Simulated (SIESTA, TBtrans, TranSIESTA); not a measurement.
# Transport through 4 layers of Rh in Fe(100), on the host's in-plane sites, part 3 of 4

How much does the conductance of 4 layers of Rh in Fe(100), on the host's in-plane sites change when one lead's moments are turned? The current runs along the third cell vector; the first and last atoms are layers of the leads.

SIESTA 5.4.2, TranSIESTA 5.4.2 and TBtrans 5.4.2; PBE, numerical atomic orbitals (SZP), PseudoDojo norm-conserving files converted to PSML; Green functions with half-infinite leads (the session's first sound run).

So far. Step 2 (One principal layer of the lead): SIESTA lists orbital radii in bohr. The longest on the lead's atoms, 6.58 bohr, is 3.48 Å, so two such orbitals overlap up to 6.96 Å; the nearest atoms of layers two apart are 10.11 Å apart. The projectors of the pseudopotentials let the Hamiltonian reach a little farther than the overlap. Step 3 (Self-consistent junction, 0 V, case parallel): The open region is not held to a fixed charge; it ends 6.8e-4 electron under neutrality, which is small.

### 4. Transmission at zero bias, case parallel

This step: PBE, numerical atomic orbitals (SZP), PseudoDojo norm-conserving files converted to PSML; open system by non-equilibrium Green functions (TBtrans 5.4.2).

With the Hamiltonian fixed, the transmission follows on an energy grid along the real axis; no further self-consistency is needed.

Input file TBT.fdf:

```
TS.Voltage 0 eV
%block TBT.k
  18 0 0 0.0
  0 18 0 0.0
  0 0 1 0.0
%endblock TBT.k
%block TBT.Contour.line
  from -1.02 eV to 1.02 eV
  delta 0.04 eV
  method mid-rule
%endblock TBT.Contour.line
TBT.T.Bulk true
TBT.DOS.Gf true
TBT.T.Eig 0
TBT.Elecs.Eta 0.0001 eV
%include DEV.fdf
```

The run is started by

```console
$ OMP_NUM_THREADS=1 mpirun -n 4 tbtrans TBT.fdf > parallel.tbt0.out
```

What it wrote:

```text
[set-up: chosen lines alone; mixer, timer, moment and ruler lines and repeats of a warning are left out throughout]
                           *  WELCOME TO TBtrans  *
reinit: Reading from file TBT.fdf
reinit: System Label: DEV
tbt: Number of transport k-points = 164
tbt: Electronic temperature (reference)             =  300.0000 K
tbt: No applied bias
tbt:           >> Electrodes <<
tbt: >> Left
tbt:   Chemical shift                               =    0.000000 eV
tbt:   Electronic temperature                       =  300.000000 K
tbt:   Electrode self-energy imaginary Eta          =  0.1000E-03 eV
tbt: >> Right
tbt:   Chemical shift                               =    0.000000 eV
tbt:   Electronic temperature                       =  300.000000 K
tbt:   Electrode self-energy imaginary Eta          =  0.1000E-03 eV
ts:              >> TBtrans contour <<
 Left principal cell is perfect!
 Right principal cell is perfect!
Region (8): [A]-device
  [ 7 -- 14 ]
  [ 1 -- 6 ]
  [ 7 -- 10 ]
  [ 15 -- 20 ]
  [ 11 -- 14 ]
Region (3): [TRI] device region
tbt: [memory] sum of electrode and sparse: 6.332 MB
tbt: Estimated file size of DEV.TBT_UP.nc: 8.401 MB
[...]
Currents (ensure entire Fermi function window):
Left -> Right, V [V] / I [A]:  0.00000     V /  0.00000     A
Left -> Right, V [V] / P [W]:  0.00000     V /  0.00000     W
[...]
tbt: Estimated file size of DEV.TBT_DN.nc: 8.401 MB
[...]
Currents (ensure entire Fermi function window):
Left -> Right, V [V] / I [A]:  0.00000     V /  0.00000     A
Left -> Right, V [V] / P [W]:  0.00000     V /  0.00000     W
```

Elapsed: 3.4 min, on 4 MPI ranks of Arm Neoverse V1, shared host; peak memory 0.26 GiB.

This step gave:

- transmission of spin up: 1.046
- transmission of spin down: 0.2645
- open channels, spin up: 2.047
- open channels, spin down: 0.6721
- conductance: 0.6525 G₀
- conductance per area: 6.31e14 S/m²
- thermopower: 11.08 μV/K

Each spin. The transmission by energy, zero at the Fermi level:

```tsv
energy (eV)	up	down
-1.000	0.916	0.629
-0.880	1.10	0.659
-0.760	1.18	0.554
-0.640	1.17	0.516
-0.520	1.26	0.472
-0.440	1.33	0.419
-0.400	1.29	0.390
-0.280	1.32	0.313
-0.160	1.26	0.277
-0.040	1.14	0.264
0.000	1.05	0.264
0.040	0.954	0.249
0.160	0.837	0.256
0.280	0.678	0.304
0.400	0.686	0.257
0.520	0.692	0.285
0.640	0.773	0.313
0.760	0.785	0.295
0.880	0.805	0.300
1.000	0.814	0.406
```

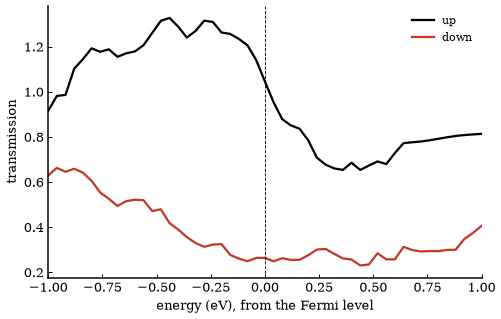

Transmission, plotted against energy.

At the mean Fermi level; k in fractions of b1, b2. Transmission by k, spin up, the first 40 of 164 rows:

```tsv
k1	k2	weight	t
-0.4444	0	0.006173	1.44
-0.3889	0	0.006173	1.326
-0.3333	0	0.006173	0.6538
-0.2778	0	0.006173	1.321
-0.2222	0	0.006173	1.249
-0.1667	0	0.006173	0.9829
-0.1111	0	0.006173	1.78
-0.05556	0	0.006173	1.302
0	0	0.003086	1.277
0.5	0	0.003086	0.6477
-0.4444	0.05556	0.006173	1.271
-0.3889	0.05556	0.006173	1.212
-0.3333	0.05556	0.006173	0.5016
-0.2778	0.05556	0.006173	1.233
-0.2222	0.05556	0.006173	1.137
-0.1667	0.05556	0.006173	1.759
-0.1111	0.05556	0.006173	1.723
-0.05556	0.05556	0.006173	1.352
0	0.05556	0.006173	1.302
0.05556	0.05556	0.006173	1.352
0.1111	0.05556	0.006173	1.723
0.1667	0.05556	0.006173	1.759
0.2222	0.05556	0.006173	1.137
0.2778	0.05556	0.006173	1.233
0.3333	0.05556	0.006173	0.5016
0.3889	0.05556	0.006173	1.212
0.4444	0.05556	0.006173	1.271
0.5	0.05556	0.006173	2.06e-7
-0.4444	0.1111	0.006173	0.8888
-0.3889	0.1111	0.006173	0.9121
-0.3333	0.1111	0.006173	0.8262
-0.2778	0.1111	0.006173	0.8569
-0.2222	0.1111	0.006173	0.7759
-0.1667	0.1111	0.006173	1.136
-0.1111	0.1111	0.006173	1.339
-0.05556	0.1111	0.006173	1.723
0	0.1111	0.006173	1.78
0.05556	0.1111	0.006173	1.723
0.1111	0.1111	0.006173	1.339
0.1667	0.1111	0.006173	1.136
```

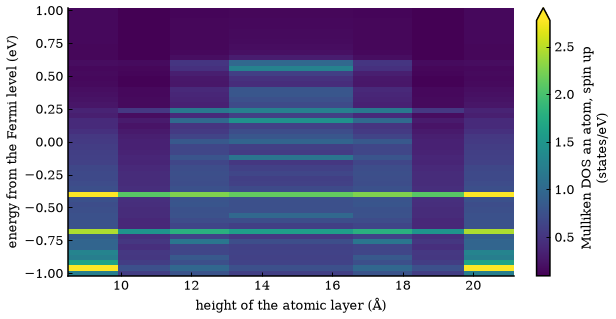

Mulliken DOS an atom, spin up over height of the atomic layer and energy from the Fermi level.

At the mean Fermi level; k in fractions of b1, b2. Transmission by k, spin down, the first 40 of 164 rows:

```tsv
k1	k2	weight	t
-0.4444	0	0.006173	0.3257
-0.3889	0	0.006173	0.3044
-0.3333	0	0.006173	0.331
-0.2778	0	0.006173	0.1991
-0.2222	0	0.006173	1.241
-0.1667	0	0.006173	1.409
-0.1111	0	0.006173	1.733
-0.05556	0	0.006173	1.827
0	0	0.003086	2.316
0.5	0	0.003086	0.03209
-0.4444	0.05556	0.006173	0.001374
-0.3889	0.05556	0.006173	0.3378
-0.3333	0.05556	0.006173	0.7436
-0.2778	0.05556	0.006173	0.9985
-0.2222	0.05556	0.006173	1.052
-0.1667	0.05556	0.006173	0.8237
-0.1111	0.05556	0.006173	1.342
-0.05556	0.05556	0.006173	1.131
0	0.05556	0.006173	1.827
0.05556	0.05556	0.006173	1.131
0.1111	0.05556	0.006173	1.342
0.1667	0.05556	0.006173	0.8237
0.2222	0.05556	0.006173	1.052
0.2778	0.05556	0.006173	0.9985
0.3333	0.05556	0.006173	0.7436
0.3889	0.05556	0.006173	0.3378
0.4444	0.05556	0.006173	0.001374
0.5	0.05556	0.006173	1.06e-7
-0.4444	0.1111	0.006173	5.08e-9
-0.3889	0.1111	0.006173	0.003181
-0.3333	0.1111	0.006173	0.08636
-0.2778	0.1111	0.006173	0.00902
-0.2222	0.1111	0.006173	0.01665
-0.1667	0.1111	0.006173	0.3717
-0.1111	0.1111	0.006173	0.3156
-0.05556	0.1111	0.006173	1.342
0	0.1111	0.006173	1.733
0.05556	0.1111	0.006173	1.342
0.1111	0.1111	0.006173	0.3156
0.1667	0.1111	0.006173	0.3717
```

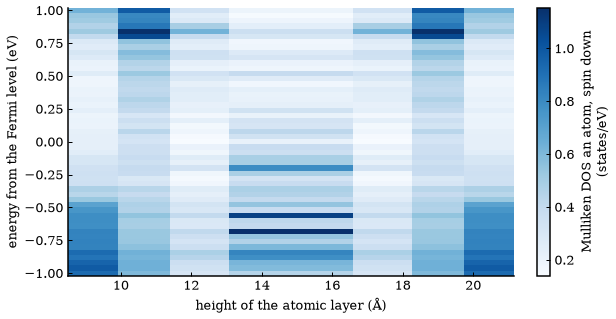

Mulliken DOS an atom, spin down over height of the atomic layer and energy from the Fermi level.

Each spin. Table of open channels of the lead by energy, zero at the Fermi level:

```tsv
energy (eV)	up	down
-1.000	2.45	2.54
-0.880	2.83	2.54
-0.760	2.56	2.41
-0.640	2.32	2.01
-0.520	2.37	1.76
-0.400	2.15	1.15
-0.280	2.29	0.894
-0.160	2.10	0.807
-0.040	2.10	0.660
0.000	2.05	0.672
0.040	2.07	0.678
0.160	1.90	0.691
0.280	1.40	0.777
0.400	1.20	0.814
0.520	1.10	0.974
0.640	1.11	1.07
0.760	1.14	1.31
0.880	1.17	1.69
1.000	1.19	2.01
```

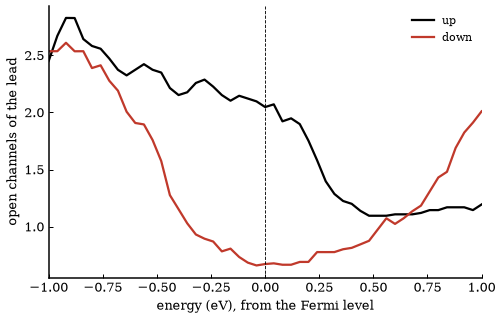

Open channels of the lead against energy.

The density of states has structure finer than the step of the table below, so its rows give means over 0.1 eV, whole bins alone (the curve runs from -1 to 1 eV). Peaks (eV: height): up -0.96: 12.2, -0.68: 14.6, -0.40: 18.5, 0.16: 6.30, 0.24: 6.61, 0.56: 4.03; down -0.84: 5.72, -0.68: 5.85, -0.56: 5.65, -0.20: 3.73, 0.52: 3.03, 0.68: 3.03, 0.84: 5.33.

Each spin; device region. Table of density of states by energy, zero at the Fermi level; means over each step; values in states/eV:

```tsv
energy (eV)	up	down
-0.9	7.51	5.33
-0.8	5.93	4.89
-0.7	8.56	4.86
-0.6	5.71	4.47
-0.5	5.47	4.09
-0.4	10.6	3.18
-0.3	4.94	2.56
-0.2	4.75	3.14
-0.1	4.81	2.59
0.0	4.75	2.09
0.1	4.25	2.25
0.2	4.74	2.09
0.3	3.50	2.26
0.4	2.73	2.19
0.5	2.42	2.51
0.6	3.04	2.43
0.7	1.18	2.70
0.8	1.09	4.02
0.9	1.07	4.04
```

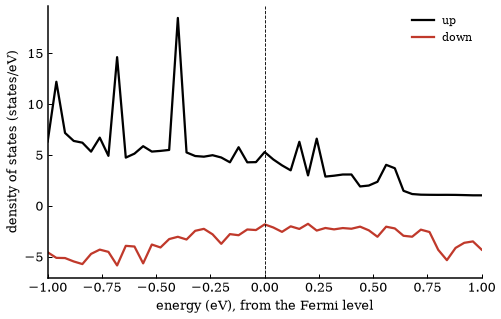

Density of states, plotted against energy. Down spins are drawn negative.

The conductance is 0.653 G0. By hand: With G0 = 2e²/h = 77.48 µS, G = 0.653 × 77.48 µS = 50.6 µS, a resistance of 19.8 kΩ a cell. Mott's formula S = −(π²k²T/3e) d ln T/dE has the factor 7.33 µV/K × eV at 300 K; T(−0.05 eV) = 1.418 and T(+0.05 eV) = 1.188 give a slope of -1.77 per eV and S ≈ 13.0 µV/K, against 11.1 from the full integral. Per area that is a resistance of 0.00158 Ω µm².

### 5. The second electrode, moments turned, case antiparallel

This step: PBE, numerical atomic orbitals (SZP), PseudoDojo norm-conserving files converted to PSML; periodic bulk run (SIESTA 5.4.2).

System of this step: principal layer of the right lead, moments turned. The cell holds 6 atoms: 6 Fe. Its edges and angles: a = 2.830 Å, b = 2.830 Å, c = 8.490 Å, α = 90.0°, β = 90.0°, γ = 90.0°. The structure's axis is c.

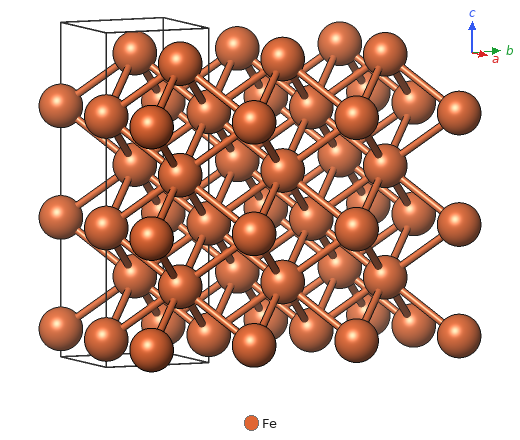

The cell of this step (iron orange). 2×3×1 cells are drawn. Some periodic images of atoms are drawn too.

With opposed moments the two leads differ, so the upper one needs an electrode run of its own, started with the moments turned.

Input file ELECR.fdf:

```
SystemLabel ELECR
NumberOfAtoms 6
NumberOfSpecies 2
%block ChemicalSpeciesLabel
  1 26 Fe
  2 45 Rh
%endblock ChemicalSpeciesLabel
LatticeConstant 1.0 Ang
%block LatticeVectors
  2.830000 0.000000 0.000000
  0.000000 2.830000 0.000000
  0.000000 0.000000 8.490000
%endblock LatticeVectors
AtomicCoordinatesFormat Ang
%block AtomicCoordinatesAndAtomicSpecies
  0.000000 0.000000 0.707500 1
  1.415000 1.415000 2.122500 1
  0.000000 0.000000 3.537500 1
  1.415000 1.415000 4.952500 1
  0.000000 0.000000 6.367500 1
  1.415000 1.415000 7.782500 1
%endblock AtomicCoordinatesAndAtomicSpecies
%block DM.InitSpin
  1 -2.50
  2 -2.50
  3 -2.50
  4 -2.50
  5 -2.50
  6 -2.50
%endblock DM.InitSpin
XC.Functional GGA
XC.Authors PBE
PAO.BasisSize SZP
PAO.EnergyShift 0.01 Ry
PAO.SplitNorm 0.15
Mesh.Cutoff 300 Ry
ElectronicTemperature 300 K
Spin polarized
MaxSCFIterations 200
SCF.MustConverge true
SCF.DM.Tolerance 0.0001
SCF.H.Tolerance 0.001 eV
SCF.Mixer.Method Pulay
SCF.Mixer.Weight 0.05
SCF.Mixer.History 10
WriteMullikenPop 1
%block kgrid.MonkhorstPack
  10 0 0 0.0
  0 10 0 0.0
  0 0 12 0.0
%endblock kgrid.MonkhorstPack
Diag.ParallelOverK true
TS.HS.Save true
TS.DE.Save true
```

The run is started by

```console
$ OMP_NUM_THREADS=1 mpirun -n 4 siesta ELECR.fdf > antiparallel.lead2.out
```

What it wrote:

```text
[set-up: chosen lines alone; mixer, timer, moment and ruler lines and repeats of a warning are left out throughout]
                           *  WELCOME TO SIESTA  *
reinit: Reading from file ELECR.fdf
reinit: System Label: ELECR
Semicore shell(s) with  8 electrons included in the valence for Fe
Semicore shell(s) with  8 electrons included in the valence for Rh
# WARNING: This information might be incomplete!
siesta: System type = bulk
initatomlists: Number of atoms, orbitals, and projectors:      6    78   108
redata: Spin configuration                          = collinear
redata: Mesh Cutoff                                 =   300.0000 Ry
redata: Max. number of SCF Iter                     =      200
Total number of electrons:    96.000000
siesta: k-grid: Number of k-points = 660
Attempting to read DM from file... Failed...
InitMesh: MESH = 30 x 30 x 90 = 81000
InitMesh: Mesh cutoff (required, used) =   300.000   310.579 Ry
[...]
iscf     Eharris(eV)        E_KS(eV)     FreeEng(eV)     dDmax    Ef(eV) dHmax(eV)
   scf:    1   -20419.090924   -20449.811251   -20449.823120  0.896636 -2.152376  6.772622
   scf:    2   -20451.669290   -20450.753535   -20450.765372  0.015011 -2.371449  6.086415
   scf:    3   -20456.165878   -20454.709332   -20454.722954  0.114936 -4.292566  0.349335
   scf:    4   -20454.660413   -20454.685937   -20454.699814  0.002673 -4.338541  0.462130
   scf:    5   -20454.861931   -20454.778196   -20454.790632  0.020664 -4.174720  0.087600
   scf:    6   -20454.766996   -20454.773615   -20454.786085  0.004013 -4.122147  0.178266
   scf:    7   -20454.784018   -20454.779689   -20454.792180  0.005648 -4.169346  0.019941
   scf:    8   -20454.779708   -20454.779745   -20454.792201  0.000664 -4.159598  0.032941
   scf:    9   -20454.780692   -20454.780166   -20454.792570  0.001902 -4.159642  0.013334
   scf:   10   -20454.780093   -20454.780135   -20454.792527  0.000218 -4.156030  0.023987
   scf:   11   -20454.780173   -20454.780168   -20454.792576  0.000295 -4.161417  0.007571
   scf:   12   -20454.780281   -20454.780212   -20454.792615  0.001040 -4.159159  0.005643
   scf:   13   -20454.780208   -20454.780211   -20454.792619  0.000081 -4.160729  0.000404
SCF Convergence by DM+H criterion
max |DM_out - DM_in|         :     0.0000807984
max |H_out - H_in|      (eV) :     0.0004036693
SCF cycle converged after 13 iterations
[...]
siesta: E_KS(eV) =           -20454.7802
[...]
Max    0.000000    constrained
[...]
siesta: Final energy (eV):
siesta:  Band Struct. =   -3445.798962
siesta:       Kinetic =    9469.962287
siesta:       Hartree =    5050.785949
siesta:         Edftu =       0.000000
siesta:       Eso     =       0.000000
siesta:    Ext. field =       0.000000
siesta:         Exch. =   -2753.308846
siesta:         Corr. =    -157.732178
siesta:     Bulk bias =       0.000000
siesta:   Exch.-corr. =   -2911.041024
siesta:  Ion-electron =  -20092.945473
siesta:       Ion-ion =  -11971.541950
siesta:       Ekinion =       0.000000
siesta: D3 dispersion =       0.000000
siesta:         Total =  -20454.780211
siesta:         Fermi =      -4.160729
[...]
WARNING: BASIS_ENTHALPY and BASIS_HARRIS_ENTHALPY files are deprecated. They will be removed in future releases.
[...]
Mulliken Atomic Populations:
Atom #   charge [q] valence [e]      Sz [e]  Species
     1     0.000000   16.000000   -2.143884  Fe
     2     0.000000   16.000000   -2.143884  Fe
     3     0.000000   16.000000   -2.143884  Fe
     4    -0.000000   16.000000   -2.143884  Fe
     5    -0.000000   16.000000   -2.143884  Fe
     6    -0.000000   16.000000   -2.143884  Fe
-------------------------------------------
 Total    -0.000000              -12.863305
[...]
Job completed
Job completed
```

Wall time 34 s (4 MPI ranks); peak memory 0.72 GiB.

This step gave:

- orbitals: 78

[end of part 3 of 4]

[Logs are printed without paths, hosts, clocks, repeated set-up lines and the standing remarks that a program may print on its own settings, such as how far it seeks lower states.]

[Hosts, paths, dates, database ids (printed as entryN), source tags and the programs' standing remarks are cut or masked in the printed files.]

[The hand estimate by Mott's formula is printed only where it lies within 25 % of the full integral.]
